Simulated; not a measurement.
**BIr: density, localisation and related maps**

```
CELL_PARAMETERS angstrom
2.73593 0.00000 0.00000
0.00000 2.73593 0.00000
0.00000 0.00000 2.73593
ATOMIC_POSITIONS crystal
B 0.50000 0.50000 0.50000
Ir 0.00000 0.00000 0.00000
```

Space group Pm-3m; a generated structure, not necessarily the stable one; computed pressure about −8 GPa in this cell.

All numbers below come from Kohn-Sham DFT of a periodic cell, PBEsol, spin-orbit coupling, built-in PAW.

The density is the valence pseudo-density of a PAW calculation; it isn't the true density close to the nuclei.

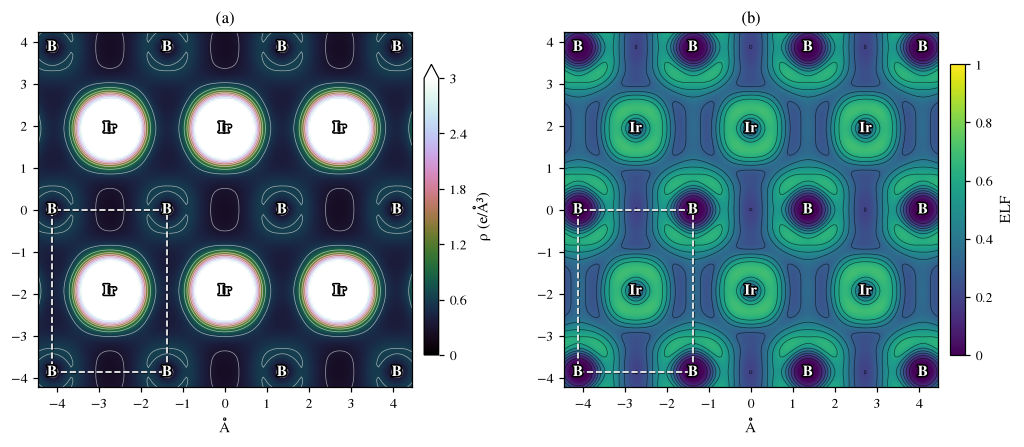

Figure 1. (a) valence charge density (pseudo); (b) ELF on the (011̄) plane of the conventional cell.

Question: What does the map show?

Answer: Atoms in the plane: B and Ir.
B–Ir (2.37 Å): ρ is about 0.56 e/Å³ halfway, with its minimum of 0.47 e/Å³ about 1.0 Å from B; the ELF peaks at about 0.65 in the valence shell of B, 0.8 Å from its nucleus, and is about 0.40 at the midpoint.
Between the atoms the lowest density in this plane is 0.23 e/Å³.
The features right at Ir lie inside the PAW spheres, where the map follows smoothed inner orbitals and isn't to be read closely.

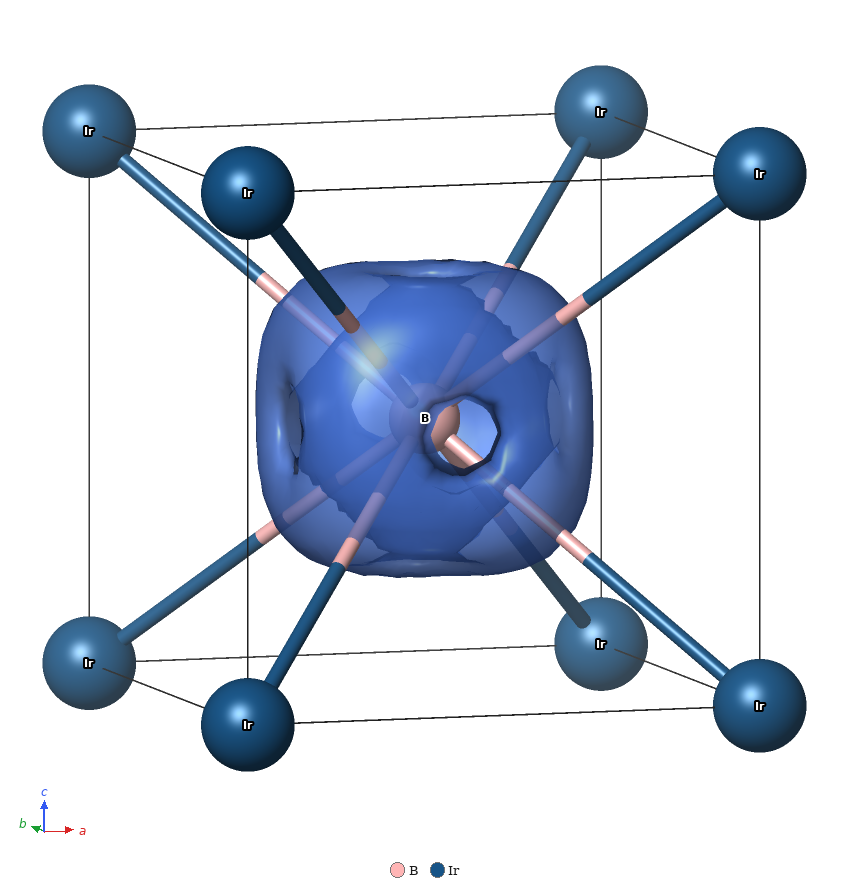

Figure 2. Isosurface of the electron localisation function at 0.55 (blue), seen slightly off an axis. Core shells and regions of very low density are left out. Sticks mark near contacts.

Question: Identify the bonds, lone pairs and shells in this picture.

Answer: The ELF exceeds this value in one region wrapped around B (its valence shell), counted in one cell of 2 atoms. Regions shared between cells count once.

Question: Does the calculation make it a metal, or give it a gap?

Answer: It is metallic or semimetallic at this level of theory: no gap opens.

Cost: the PBEsol band structure with spin-orbit coupling behind this (2 atoms in its input) took 5.3 s (wall time) on 2 threads of Arm Neoverse V2, with a peak memory of 0.38 GiB. Launch command: `dft run input.yaml --threads 2 --pin off --max-ram 5632MiB --backend cpu --events-out ev --progress --plain --runs-dir out`. The host was shared with other jobs. The program was a development build.
